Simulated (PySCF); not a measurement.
**CH$_{5}$ClF$_{2}$Si$_{2}$: geometry relaxation**

CH$_{5}$ClF$_{2}$Si$_{2}$, SMILES FC(F)([SiH3])[SiH2]Cl, computed with PBE0-D3(BJ)/def2-SVP geometry optimisation, gas phase (PySCF 2.14.0).

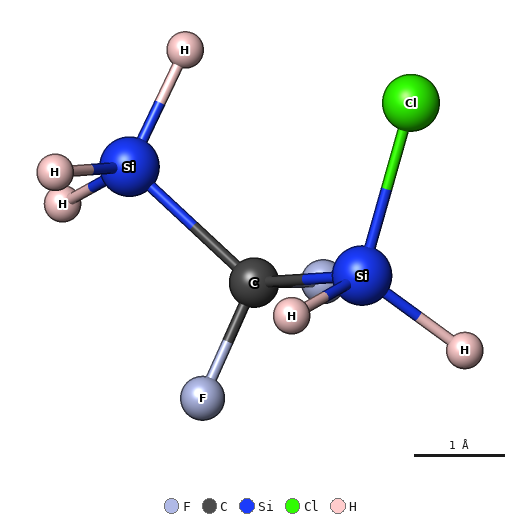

Fig. 1: The starting structure (ball-and-stick view, seen at a tilt). Bond lengths as drawn: Cl–Si 2.01 Å, C–F 1.39 to 1.41 Å, C–Si 1.91 to 1.94 Å and H–Si 1.44 to 1.48 Å.

**Input file**
```
{"job": {"xc": "PBE0", "basis": "def2-SVP", "d3": "d3bj", "grid": 1, "shake": 0.01, "kind": "geom"}, "charge": 0, "multiplicity": 1}
F      0.184460    -1.852670     0.511030
C      0.042980    -0.653350    -0.216550
F      0.028730    -1.072900    -1.542840
Si    -1.673500     0.095800     0.157450
Si     1.668200     0.364580     0.073100
Cl     1.347420     2.219370    -0.639720
H     -1.655780     0.483740     1.568010
H     -2.648340    -0.969830    -0.102110
H     -1.871090     1.231320    -0.724940
H      2.746720    -0.284670    -0.633720
H      1.868300     0.412780     1.534620
```

The first line tells a small driver script what to run in PySCF; the rest is the geometry in Å.

Machine: 1 CPU thread, shared host.

Command:
```bash
OMP_NUM_THREADS=1 python <driver script> task.json out
```

**What the program printed**
```
step   0  E = -1278.86234242  max force = 0.026086
step   1  E = -1278.86527949  max force = 0.007815
step   2  E = -1278.86598352  max force = 0.006282
step   3  E = -1278.86647125  max force = 0.002506
step   4  E = -1278.86671943  max force = 0.002150
step   5  E = -1278.86686206  max force = 0.003691
step   6  E = -1278.86693988  max force = 0.003471
step   7  E = -1278.86702335  max force = 0.001577
step   8  E = -1278.86704136  max force = 0.000600
step   9  E = -1278.86704616  max force = 0.000256
optimisation converged
```

**Trajectory as extended XYZ (Å, eV, eV/Å), 10 frames, from step=0 to step=9**
```
11
Properties=species:S:1:pos:R:3:forces:R:3 step=0 energy=-34799.61687
F     0.1845   -1.8527    0.5110   -0.0594   0.9865  -0.1507
C     0.0430   -0.6533   -0.2165    0.5658  -1.3414  -0.3665
F     0.0287   -1.0729   -1.5428    0.0012   0.4308   0.3027
Si   -1.6735    0.0958    0.1575    0.4048  -0.4620   0.0901
Si    1.6682    0.3646    0.0731   -1.0061  -0.9373   0.6452
Cl    1.3474    2.2194   -0.6397   -0.1209   1.0562  -0.4050
H    -1.6558    0.4837    1.5680   -0.1036   0.2185   0.5157
H    -2.6483   -0.9698   -0.1021   -0.3277  -0.2611  -0.0480
H    -1.8711    1.2313   -0.7249   -0.1555   0.6001  -0.3998
H     2.7467   -0.2847   -0.6337    0.6625  -0.3546  -0.3851
H     1.8683    0.4128    1.5346    0.1388   0.0642   0.2014
11
Properties=species:S:1:pos:R:3:forces:R:3 step=1 energy=-34799.69679
F     0.2767   -1.6474    0.8306    0.0248  -0.2123  -0.1950
C     0.0768   -0.7185   -0.1802   -0.0966   0.2249   0.4018
F     0.0923   -1.3811   -1.3697    0.0091  -0.0572  -0.0834
Si   -1.6649    0.0391    0.1414   -0.0619   0.0719  -0.0568
Si    1.6168    0.4158   -0.0196    0.1655   0.2400  -0.0646
Cl    1.2597    2.2917   -0.8456   -0.0196  -0.2593   0.0166
H    -1.6795    0.5405    1.5453    0.0315   0.0165  -0.0046
H    -2.6644   -1.0493   -0.0355   -0.0092  -0.0262   0.0100
H    -1.9244    1.1600   -0.8040    0.0000  -0.0262  -0.0294
H     2.7592   -0.2354   -0.7160   -0.0180   0.0273   0.0044
H     1.8889    0.6104    1.4283   -0.0254   0.0006   0.0009
11
Properties=species:S:1:pos:R:3:forces:R:3 step=2 energy=-34799.71595
F     0.2788   -1.6867    0.8050   -0.0167   0.0161  -0.0952
C     0.0776   -0.7162   -0.1657    0.0260  -0.0312   0.3230
F     0.0912   -1.3582   -1.3691   -0.0177   0.0393  -0.1905
Si   -1.6668    0.0439    0.1474   -0.0085   0.0127  -0.0150
Si    1.6244    0.4179   -0.0104    0.0214   0.0781  -0.0348
Cl    1.2339    2.2636   -0.8702   -0.0096  -0.1197  -0.0038
H    -1.6801    0.5483    1.5502    0.0052   0.0219  -0.0014
H    -2.6664   -1.0457   -0.0324    0.0062  -0.0029   0.0172
H    -1.9176    1.1606   -0.8052    0.0027  -0.0296  -0.0188
H     2.7658   -0.2281   -0.7102   -0.0020   0.0016   0.0149
H     1.8964    0.6263    1.4354   -0.0069   0.0135   0.0045
11
Properties=species:S:1:pos:R:3:forces:R:3 step=3 energy=-34799.72922
F     0.2804   -1.7292    0.7708   -0.0355   0.0827  -0.0512
C     0.0802   -0.7161   -0.1509    0.0852  -0.1289   0.1214
F     0.0855   -1.3072   -1.3875   -0.0226   0.0805  -0.0883
Si   -1.6632    0.0471    0.1611    0.0277  -0.0218   0.0220
Si    1.6288    0.4170    0.0020   -0.0725  -0.0750   0.0036
Cl    1.1987    2.2161   -0.9145    0.0111   0.0546  -0.0345
H    -1.6749    0.5646    1.5597   -0.0150   0.0193  -0.0061
H    -2.6628   -1.0438   -0.0132    0.0053   0.0023   0.0235
H    -1.9054    1.1513   -0.8068   -0.0079  -0.0179  -0.0116
H     2.7733   -0.2276   -0.6906    0.0191  -0.0241   0.0267
H     1.8964    0.6535    1.4448    0.0051   0.0283  -0.0055
11
Properties=species:S:1:pos:R:3:forces:R:3 step=4 energy=-34799.73597
F     0.2773   -1.7581    0.7336   -0.0153   0.0451  -0.0143
C     0.0804   -0.7128   -0.1446    0.0560  -0.0723  -0.0480
F     0.0747   -1.2515   -1.4100   -0.0116   0.0549   0.0054
Si   -1.6624    0.0471    0.1765    0.0269  -0.0289   0.0420
Si    1.6315    0.4142    0.0094   -0.0642  -0.1106   0.0245
Cl    1.2068    2.1830   -0.9602    0.0123   0.0980  -0.0376
H    -1.6739    0.5817    1.5689   -0.0152   0.0162  -0.0071
H    -2.6571   -1.0507    0.0190    0.0036   0.0017   0.0208
H    -1.9127    1.1351   -0.8064   -0.0083  -0.0012  -0.0095
H     2.7817   -0.2451   -0.6593    0.0153  -0.0334   0.0292
H     1.8908    0.6829    1.4483    0.0005   0.0305  -0.0054
11
Properties=species:S:1:pos:R:3:forces:R:3 step=5 energy=-34799.73985
F     0.2701   -1.7830    0.6833    0.0194  -0.0273   0.0292
C     0.0775   -0.7055   -0.1477   -0.0155   0.0389  -0.1898
F     0.0581   -1.1869   -1.4396    0.0008  -0.0045   0.0719
Si   -1.6635    0.0485    0.1952    0.0088  -0.0214   0.0431
Si    1.6340    0.4072    0.0149   -0.0059  -0.0674   0.0347
Cl    1.2522    2.1516   -1.0154    0.0023   0.0592  -0.0092
H    -1.6706    0.6053    1.5790   -0.0018   0.0121  -0.0059
H    -2.6500   -1.0603    0.0672   -0.0002   0.0032   0.0114
H    -1.9351    1.1166   -0.8036   -0.0011   0.0122  -0.0038
H     2.7911   -0.2855   -0.6076    0.0030  -0.0267   0.0216
H     1.8734    0.7177    1.4492   -0.0099   0.0218  -0.0032
11
Properties=species:S:1:pos:R:3:forces:R:3 step=6 energy=-34799.74197
F     0.2661   -1.7852    0.6658    0.0264  -0.0468   0.0437
C     0.0741   -0.7029   -0.1590   -0.0367   0.0529  -0.1785
F     0.0511   -1.1773   -1.4526    0.0007  -0.0011   0.0689
Si   -1.6636    0.0518    0.1988   -0.0006  -0.0086   0.0251
Si    1.6337    0.4013    0.0153    0.0187  -0.0139   0.0279
Cl    1.2827    2.1478   -1.0265   -0.0015   0.0065   0.0023
H    -1.6602    0.6179    1.5788    0.0084   0.0073  -0.0041
H    -2.6504   -1.0583    0.0886   -0.0025   0.0027   0.0054
H    -1.9463    1.1151   -0.8028    0.0022   0.0076  -0.0014
H     2.7943   -0.3090   -0.5813   -0.0023  -0.0128   0.0108
H     1.8556    0.7245    1.4497   -0.0127   0.0062  -0.0001
11
Properties=species:S:1:pos:R:3:forces:R:3 step=7 energy=-34799.74424
F     0.2599   -1.7857    0.6441    0.0149  -0.0397   0.0269
C     0.0677   -0.7009   -0.1818   -0.0334   0.0343  -0.0811
F     0.0411   -1.1740   -1.4723    0.0009   0.0024   0.0357
Si   -1.6616    0.0607    0.2000   -0.0070   0.0063   0.0002
Si    1.6319    0.3899    0.0170    0.0249   0.0422   0.0140
Cl    1.3247    2.1402   -1.0365   -0.0016  -0.0433   0.0078
H    -1.6301    0.6389    1.5744    0.0132   0.0010  -0.0001
H    -2.6554   -1.0456    0.1188   -0.0044   0.0039  -0.0021
H    -1.9574    1.1203   -0.8027    0.0023  -0.0025   0.0001
H     2.7983   -0.3432   -0.5397   -0.0017   0.0076  -0.0043
H     1.8182    0.7252    1.4536   -0.0081  -0.0122   0.0028
11
Properties=species:S:1:pos:R:3:forces:R:3 step=8 energy=-34799.74473
F     0.2566   -1.7875    0.6380    0.0027  -0.0183   0.0079
C     0.0652   -0.7018   -0.1899   -0.0138   0.0113  -0.0252
F     0.0384   -1.1755   -1.4784    0.0018   0.0007   0.0132
Si   -1.6598    0.0654    0.1988   -0.0028   0.0072  -0.0014
Si    1.6308    0.3854    0.0196    0.0097   0.0309   0.0053
Cl    1.3332    2.1334   -1.0395    0.0003  -0.0309   0.0057
H    -1.6141    0.6466    1.5716    0.0074   0.0001   0.0001
H    -2.6598   -1.0358    0.1268   -0.0036   0.0034  -0.0024
H    -1.9566    1.1249   -0.8039    0.0004  -0.0025  -0.0010
H     2.8007   -0.3507   -0.5258    0.0009   0.0081  -0.0045
H     1.8026    0.7211    1.4577   -0.0029  -0.0100   0.0023
11
Properties=species:S:1:pos:R:3:forces:R:3 step=9 energy=-34799.74486
F     0.2520   -1.7910    0.6345   -0.0068   0.0038  -0.0066
C     0.0635   -0.7040   -0.1944    0.0052  -0.0109   0.0132
F     0.0377   -1.1777   -1.4817    0.0019   0.0004  -0.0038
Si   -1.6578    0.0703    0.1965    0.0015   0.0052  -0.0010
Si    1.6299    0.3813    0.0232   -0.0038   0.0046  -0.0012
Cl    1.3348    2.1261   -1.0396    0.0009  -0.0043   0.0019
H    -1.6015    0.6530    1.5683    0.0004   0.0005  -0.0003
H    -2.6652   -1.0245    0.1293   -0.0015   0.0017  -0.0009
H    -1.9518    1.1300   -0.8066   -0.0008  -0.0005  -0.0014
H     2.8035   -0.3522   -0.5173    0.0017   0.0029  -0.0010
H     1.7921    0.7144    1.4630    0.0013  -0.0033   0.0013
```

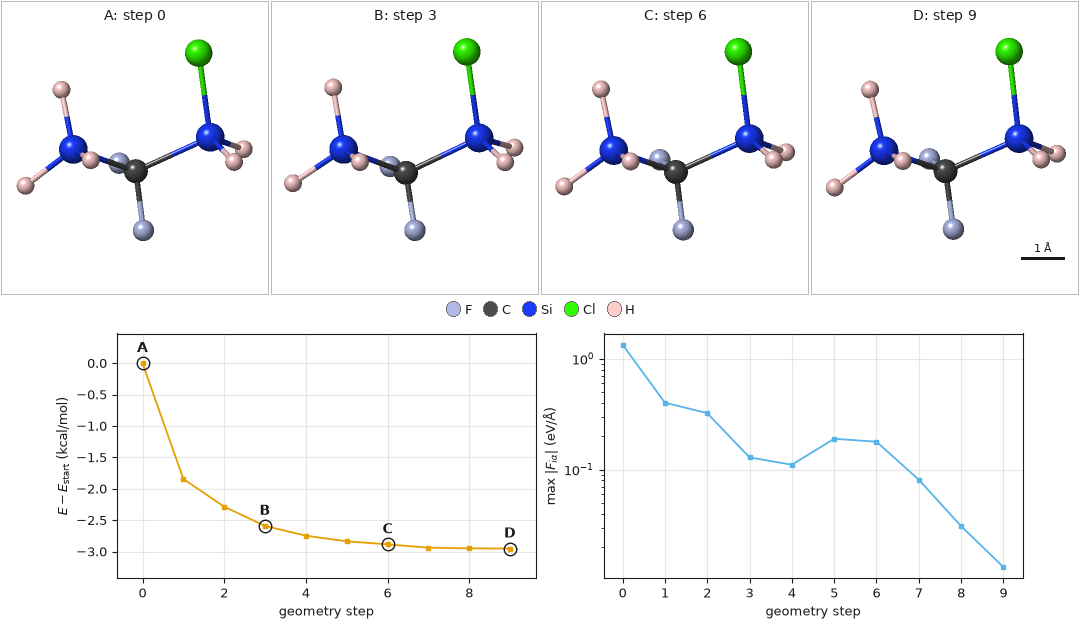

Fig. 2: Frames of the relaxation (ball-and-stick view, seen at a tilt) above the curves, on which the letters mark them (steps are counted from 0).

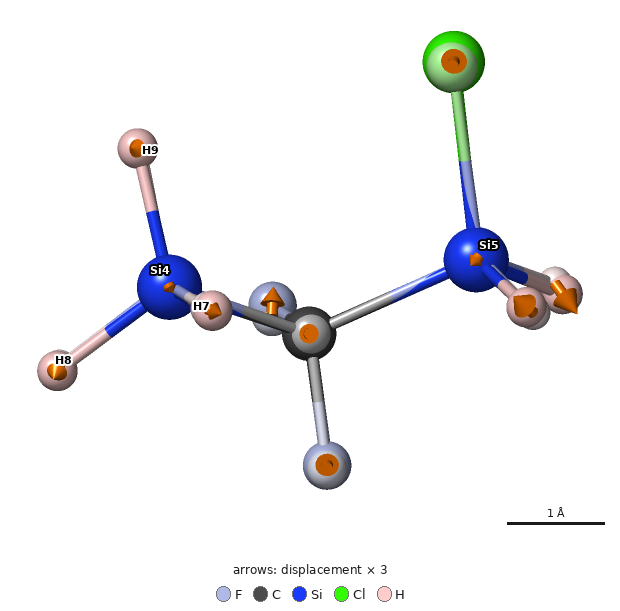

Fig. 3: Start (faint) and end (solid) with the displacements as orange arrows, magnified 3 times (ball-and-stick view, seen at a tilt). The two geometries are laid on each other by the best rigid fit. The largest move after the best rigid fit is that of H10, 0.15 Å. Largest moves by element: H 0.15 Å, Cl 0.12 Å, F 0.11 Å, C 0.07 Å, Si 0.05 Å. Among the contacts that change: Si5–Cl6 2.013 → 2.064 Å, Si5–H10 1.444 → 1.486 Å, Si4–H9 1.452 → 1.488 Å, F1–C2 1.410 → 1.380 Å. Among the angles that change: F1–C2–F3 103.7° → 107.1°, C2–Si5–H11 106.2° → 109.0°, Si4–C2–Si5 121.2° → 118.6°. Over 9 geometry steps the energy falls by 2.95 kcal/mol. Largest force component: 1.3 eV/Å at the start, 0.013 eV/Å at the end. (Atoms are counted from 1 in the order of the input.)

**Results in brief**

| quantity | value |
| --- | --- |
| outcome | converged |
| total energy | −1278.867046 hartree |
| dipole moment | 1.15 D |
| point group | C1 |
| wall time | 65 s |
| peak memory | 0.5 GiB |

Hardware: one thread of Arm Neoverse V1. The machine was shared with other jobs.
